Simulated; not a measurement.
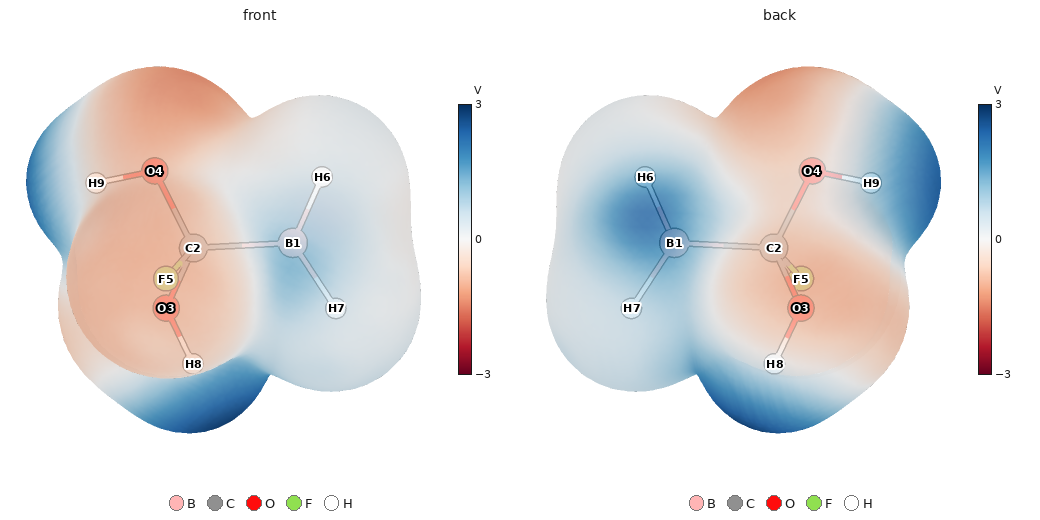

Figure 1: CH$_{4}$BFO$_{2}$. The electrostatic potential painted on the density surface at 0.002 e/bohr³, seen from the front and from behind; the colour scale runs from red (negative) to blue (positive).

These are results of an electronic-structure code, RKS CAM-B3LYP-D4/def2-SVP, not measurements.

Input

```
crystal:
  periodic: [false, false, false]
  atoms:
    - { symbol: B, position_ang: [0.0135, 0.8299, -0.8005] }
    - { symbol: C, position_ang: [0.416, -0.1266, 0.3545] }
    - { symbol: O, position_ang: [0.4482, -1.4462, -0.1282] }
    - { symbol: O, position_ang: [-0.3663, -0.0179, 1.4603] }
    - { symbol: F, position_ang: [1.689, 0.2455, 0.7394] }
    - { symbol: H, position_ang: [-0.9998, 1.5614, -0.6873] }
    - { symbol: H, position_ang: [0.6225, 0.9451, -1.805] }
    - { symbol: H, position_ang: [0.30395, -0.27497, -0.54791] }
    - { symbol: H, position_ang: [-1.3353, -0.3286, 1.2259] }
basis:
  gaussian: { orbitals: def2-SVP }
hamiltonian:
  xc: cam_b3lyp
  dispersion: d4
relax:
  f_tol: 0.02
  max_steps: 50
output:
  orbitals: {}
```

Run with:

```sh
dft run input.yaml --threads 2 --pin off --max-ram 3072MiB --backend cpu --events-out ev --progress --plain --runs-dir out
```

The fields are those of the run's last geometry, not of the input's.

Q: Describe the electrostatic potential map.

A: The most negative region (about −1.3 V) lies over O4, the most positive (about +2.7 V) over H8. O4 is a likely acceptor of a hydrogen bond.

The CAM-B3LYP-D4/def2-SVP relaxation behind this (9 atoms in its input) took 36 s on 2 threads of AMD EPYC 7R13 (Zen 3), with a peak memory of 0.21 GiB. The host was shared, and the program was a development build.
